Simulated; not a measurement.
# Calculations on SiH$_{5}$

## 1. Relaxation

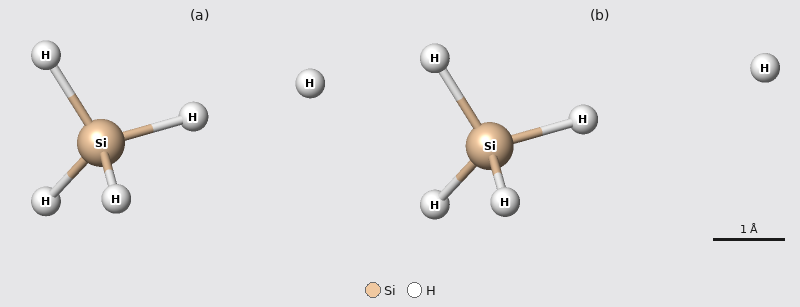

The structure of SiH5 (multiplicity 2) before (left) and after (right) a relaxation, at one scale.

A ball-and-stick model, seen from a free direction.

The run was meant to prepare an end point of a later path (reaction) calculation, from a guessed geometry; whether the relaxed structure still is that end point isn't judged here.

The calculation used an electronic-structure code, UKS PBE0-D4/def2-SVP. (collinear spin; force threshold 0.03 eV/Å; at most 50 steps)

**Summarise the run.**

The energy falls by 0.99 kcal/mol in 6 geometry steps. The largest force component goes from 0.5 to 0.012 eV/Å. An H atom moves most after the best rigid fit: 0.87 Å. Largest moves by element: H 0.87 Å, Si 0.18 Å. Among the contacts that change: H–Si 1.476 → 1.493 Å. Cost: 6 s on 1 thread of AMD EPYC 7R13 Processor (Zen 3), with other jobs on the host, peak memory 0.11 GiB.

## 2. Relaxation

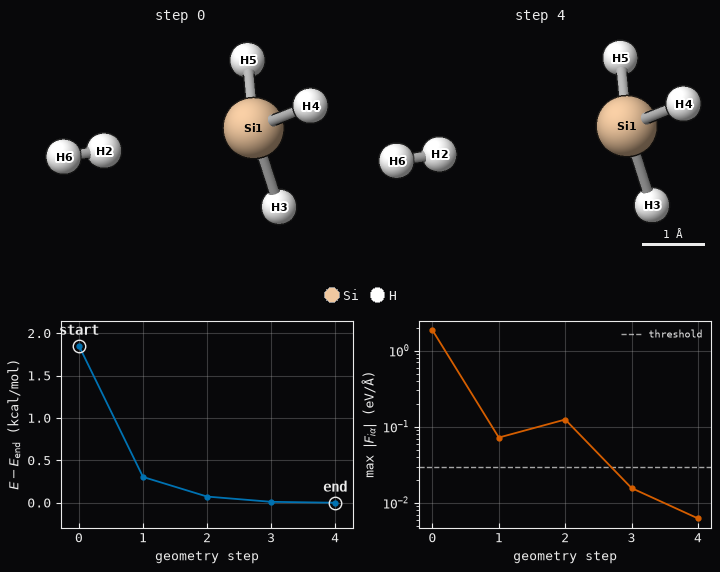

First and last geometry of a relaxation of SiH5 (multiplicity 2), with the history of the run. The picture is a ball-and-stick view, seen at a tilt.

The run was meant to prepare an end point of a later path (reaction) calculation, from a guessed geometry; whether the relaxed structure still is that end point isn't judged here.

Method: UKS PBE0-D4/def2-SVP. Set-up: collinear spin; force threshold 0.03 eV/Å; at most 50 steps.

Question: What do the curves and the structures tell?

Answer: It converged. The largest move after the best rigid fit is that of H6, 0.48 Å. Largest moves by element: H 0.48 Å, Si 0.24 Å. Among the contacts that change: H2–H6 0.721 → 0.762 Å. After 4 geometry steps the energy has fallen by 1.85 kcal/mol. The largest force component goes from 1.9 to 0.0062 eV/Å. Cost: 4.5 s on 1 thread of AMD EPYC 7R13 Processor (Zen 3), with other jobs on the host, peak memory 0.11 GiB.

Limits of the set-up: the start holds two separate molecules, 2.7 Å apart at their closest, whose relative position is a soft coordinate.

## 3. Path

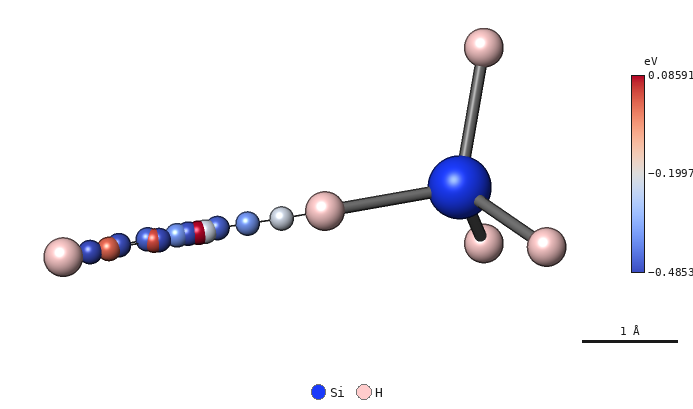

NEB run on SiH₅ (multiplicity 2), made up at the start of SiH4 and H. Images are numbered from 0 (start) to 8 (end). The start is drawn whole; smaller spheres mark the moving atoms (H) in the later images, joined by lines and coloured by the energy of the image relative to the start. The picture is a ball-and-stick view, seen at a tilt.

The calculation used an electronic-structure code, UKS PBE0-D4/def2-SVP.

The input:
```yaml
crystal:
  periodic: [false, false, false]
  atoms:
    - { symbol: Si, position_ang: [0.000294, 0.0, -0.244271] }
    - { symbol: H, position_ang: [8.5e-05, 0.0, 1.249061] }
    - { symbol: H, position_ang: [1.406712, 0.0, -0.744342] }
    - { symbol: H, position_ang: [-0.702808, 1.217933, -0.744645] }
    - { symbol: H, position_ang: [-0.702808, -1.217933, -0.744645] }
    - { symbol: H, position_ang: [-7.5e-05, 0.0, 4.150242] }
magnetization:
  spin_polarized: true
  initial_magnetization: 1
basis:
  gaussian: { orbitals: def2-SVP }
hamiltonian:
  xc: pbe0
  dispersion: d4
neb:
  order_check: false
  images: 7
  f_tol: 0.03
  max_iterations: 60
  final_atoms:
    - { symbol: Si, position_ang: [0.00058969, 0.0, -0.53114485] }
    - { symbol: H, position_ang: [9.163e-05, 0.0, 2.81246318] }
    - { symbol: H, position_ang: [1.42514593, 0.0, -0.97884165] }
    - { symbol: H, position_ang: [-0.71197103, 1.23386, -0.97795244] }
    - { symbol: H, position_ang: [-0.71197103, -1.23386, -0.97795244] }
    - { symbol: H, position_ang: [-0.0004852, 0.0, 3.57482821] }
  initial_path:
    images:
      - { positions_ang: [[0.000294, 0.0, -0.244271], [8.5e-05, 0.0, 1.249061], [1.406712, 0.0, -0.744342], [-0.702808, 1.217933, -0.744645], [-0.702808, -1.217933, -0.744645], [-7.5e-05, 0.0, 4.150242]] }
      - { positions_ang: [[0.00022021, 0.0, -0.18320325], [6.448e-05, 0.0, 1.36429575], [1.39923342, 0.0, -0.67980732], [-0.69903158, 1.21129975, -0.68003334], [-0.69903158, -1.21129975, -0.68003334], [-5.495e-05, 0.0, 3.7801815]] }
      - { positions_ang: [[0.00014642, 0.0, -0.1221355], [4.396e-05, 0.0, 1.4795305], [1.39175484, 0.0, -0.61527264], [-0.69525516, 1.2046665, -0.61542168], [-0.69525516, -1.2046665, -0.61542168], [-3.49e-05, 0.0, 3.410121]] }
      - { positions_ang: [[7.263e-05, 0.0, -0.06106775], [2.343e-05, 0.0, 1.59476525], [1.38427626, 0.0, -0.55073796], [-0.69147874, 1.19803325, -0.55081002], [-0.69147874, -1.19803325, -0.55081002], [-1.485e-05, 0.0, 3.0400605]] }
      - { positions_ang: [[-1.16e-06, 0.0, 0.0], [2.91e-06, 0.0, 1.71], [1.37679768, 0.0, -0.48620328], [-0.68770232, 1.1914, -0.48619836], [-0.68770232, -1.1914, -0.48619836], [5.19e-06, 0.0, 2.67]] }
      - { positions_ang: [[0.00014655, 0.0, -0.13278621], [2.509e-05, 0.0, 1.98561579], [1.38888475, 0.0, -0.60936287], [-0.69376949, 1.202015, -0.60913688], [-0.69376949, -1.202015, -0.60913688], [-0.0001174, 0.0, 2.89620705]] }
      - { positions_ang: [[0.00029427, 0.0, -0.26557243], [4.727e-05, 0.0, 2.26123159], [1.40097181, 0.0, -0.73252246], [-0.69983667, 1.21263, -0.7320754], [-0.69983667, -1.21263, -0.7320754], [-0.00024, 0.0, 3.12241411]] }
      - { positions_ang: [[0.00044198, 0.0, -0.39835864], [6.945e-05, 0.0, 2.53684738], [1.41305887, 0.0, -0.85568206], [-0.70590385, 1.223245, -0.85501392], [-0.70590385, -1.223245, -0.85501392], [-0.0003626, 0.0, 3.34862116]] }
      - { positions_ang: [[0.00058969, 0.0, -0.53114485], [9.163e-05, 0.0, 2.81246318], [1.42514593, 0.0, -0.97884165], [-0.71197103, 1.23386, -0.97795244], [-0.71197103, -1.23386, -0.97795244], [-0.0004852, 0.0, 3.57482821]] }
```

Command:
```bash
dft run input.yaml --threads 1 --pin off --max-ram 2048MiB --backend cpu --events-out ev --progress --plain --runs-dir out
```

Describe the path and its energy.

Answer. A hydrogen atom shifts from one atom to another. Breaking: H–Si (1.49 → 3.34 Å). Forming: H–H (2.90 → 0.76 Å). Forward barrier 0.09 eV, backward barrier 0.57 eV, with image 3 at the top; the reaction energy is −0.49 eV. The band is converged. At the top, the vibrational analysis gives one imaginary mode (651i cm⁻¹), as a transition state must have.

Limits of the set-up: the start holds two separate molecules, 2.9 Å apart at their closest, whose relative position is a soft coordinate.
